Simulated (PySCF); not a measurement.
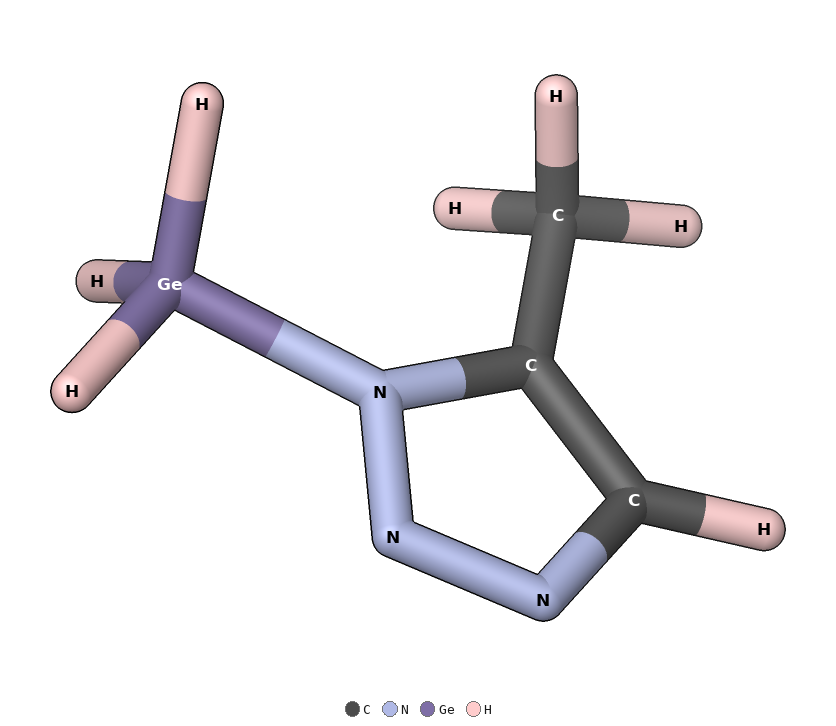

The computed structure is the end point of a GFN2-xTB optimisation. No frequency run is at hand to confirm it as a minimum. Level of theory: PBE0/def2-SVPD, gas phase (PySCF 2.14.0). Excitations: vertical, linear response.

**Estimate the dipole moment.**

4.84 D.

**Give the brightest of the 8 lowest singlets at this level.**

6.57 eV.

**Estimate the lowest vertical singlet excitation.**

5.59 eV.

**Give the LUMO energy (Kohn–Sham orbital) at this level.**

−0.03 eV.

The geometry is semi-empirical. Around Ge such bond lengths and angles can be off by a tenth of an ångström or more and by several degrees, and values that hang on the shape move with them.

The TDDFT PBE0/def2-SVPD run behind this (14 atoms in its input) took 62 s (wall time) on one thread (processor not recorded).
